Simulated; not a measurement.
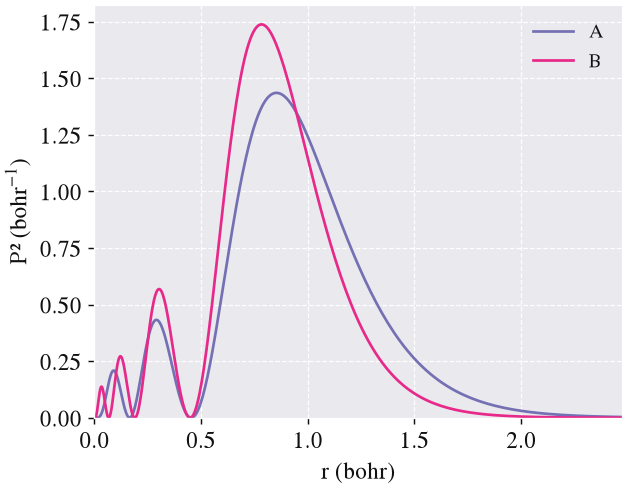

Fig. 1: The radial probability densities P² of 5d and 5p. A is 5d; B is 5p. 5p: outer maximum at 0.784 bohr, ⟨r⟩ = 0.841 bohr, 3 nodes, eigenvalue −184.9 eV; 5d: outer maximum at 0.854 bohr, ⟨r⟩ = 0.951 bohr, 2 nodes, eigenvalue −107.4 eV.

Atomic calculation, with input and output: Ac³⁺

- system: the Ac³⁺ ion in the configuration [Rn].
- method: non-relativistic Kohn-Sham, exchange-only PBE, spin-polarised, spherical densities, point nucleus (the in-house radial solver)

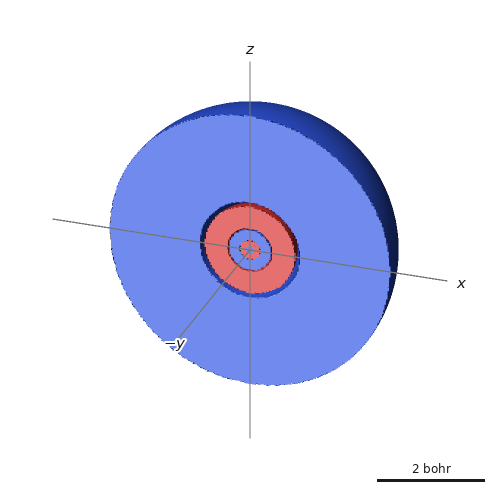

Fig. 2: One occupied orbital is shown. The surface of constant |ψ| that holds about 95 % of the electron is drawn, blue where ψ is positive and red where it is negative, with the half in front of the xz plane cut away and the cut face painted. The radial function comes from the spherical calculation and is multiplied by a real spherical harmonic; the overall sign is chosen so that the largest lobe of P(r) is positive. It is 6s. It has no angular node and 5 radial nodes, at r = 0.0216, 0.0799, 0.197, 0.429 and 0.939 bohr; only the outer 3 can be made out at this scale. The outermost maximum of P² lies at 1.64 bohr, ⟨r⟩ = 1.78 bohr, 90 % of the charge lies within 2.52 bohr, and the eigenvalue is −51.8 eV, with 2 electrons in the shell.

These pictures come from the run below.

The input:
```
Z 89
configuration [Rn]
relativity non-relativistic
functional pbe,
spin polarised
nucleus point
```

Energies in input and log are in hartree, lengths in bohr.

Output:
```
1s      1   1.0000       -3446.03755310
2s      1   1.0000        -593.65296635
2p      1   3.0000        -573.64223050
3s      1   1.0000        -148.11275813
3p      1   3.0000        -138.40564342
3d      1   5.0000        -120.27607896
4s      1   1.0000         -36.92764165
4p      1   3.0000         -32.51229217
4d      1   5.0000         -24.30236987
4f      1   7.0000         -12.99288979
5s      1   1.0000          -8.44641170
5p      1   3.0000          -6.79424901
5d      1   5.0000          -3.94704763
6s      1   1.0000          -1.90475959
6p      1   3.0000          -1.44427932
1s      2   1.0000       -3446.03755310
2s      2   1.0000        -593.65296635
2p      2   3.0000        -573.64223050
3s      2   1.0000        -148.11275813
3p      2   3.0000        -138.40564342
3d      2   5.0000        -120.27607896
4s      2   1.0000         -36.92764165
4p      2   3.0000         -32.51229217
4d      2   5.0000         -24.30236987
4f      2   7.0000         -12.99288979
5s      2   1.0000          -8.44641170
5p      2   3.0000          -6.79424901
5d      2   5.0000          -3.94704763
6s      2   1.0000          -1.90475959
6p      2   3.0000          -1.44427932
Etot -23719.453238777987
Ekin 23719.453235846922
Encl -56224.98487736976
Eh 9192.399856158305
Exc -406.32145341345756
err 1.415200538616316e-08
it 14
```

Orbitals:

```csv
orbital,occupation,energy (eV),⟨r⟩ (bohr),outer maximum (bohr)
1s up,1,−93771.5,0.01699,0.0113
1s down,1,−93771.5,0.01699,0.0113
2s up,1,−16154.1,0.07123,0.0611
2s down,1,−16154.1,0.07123,0.0611
2p up,3,−15609.6,0.06009,0.0473
2p down,3,−15609.6,0.06009,0.0473
3s up,1,−4030.4,0.1779,0.166
3s down,1,−4030.4,0.1779,0.166
3p up,3,−3766.2,0.1688,0.155
3p down,3,−3766.2,0.1688,0.155
3d up,5,−3272.9,0.1465,0.121
3d down,5,−3272.9,0.1465,0.121
4s up,1,−1004.9,0.3822,0.363
4s down,1,−1004.9,0.3822,0.363
4p up,3,−884.705,0.3825,0.360
4p down,3,−884.705,0.3825,0.360
4d up,5,−661.301,0.3806,0.348
4d down,5,−661.301,0.3806,0.348
4f up,7,−353.555,0.3720,0.298
4f down,7,−353.555,0.3720,0.298
5s up,1,−229.839,0.8024,0.758
5s down,1,−229.839,0.8024,0.758
5p up,3,−184.881,0.8412,0.784
5p down,3,−184.881,0.8412,0.784
5d up,5,−107.405,0.9511,0.854
5d down,5,−107.405,0.9511,0.854
6s up,1,−51.831,1.781,1.64
6s down,1,−51.831,1.781,1.64
6p up,3,−39.301,1.988,1.80
6p down,3,−39.301,1.988,1.80
```

Slater integrals of the outer shells (hartree):

| integral | value |
| --- | --- |
| F0(6p,6p) | 0.4524 |
| F2(6p,6p) | 0.2491 |
| F0(6p,6s) | 0.4758 |
| G1(6p,6s) | 0.3270 |
| F0(6p,5d) | 0.5528 |
| F2(6p,5d) | 0.1785 |
| G1(6p,5d) | 0.0490 |
| G3(6p,5d) | 0.0482 |
| F0(6p,5p) | 0.5616 |
| F2(6p,5p) | 0.1588 |
| G0(6p,5p) | 0.0272 |
| G2(6p,5p) | 0.0377 |
| F0(6s,6s) | 0.5048 |
| F0(6s,5d) | 0.6060 |

Results in brief:

| quantity | value |
| --- | --- |
| outcome | converged |
| total energy | −23719.4532 hartree |
| kinetic energy | 23719.4532 hartree |
| electron–nucleus energy | −56224.9849 hartree |
| Hartree energy | 9192.3999 hartree |
| exchange–correlation energy | −406.321453 hartree |
| radius at density 0.001 e/bohr³ | 3.80 bohr |
| SCF iterations | 14 |
| hardware | 1 CPU thread, shared host |

Remarks:

Relativity is left out, which matters for an atom this heavy.

Timing: the run behind this needed 0.27 s (wall time) on one thread (processor not recorded).
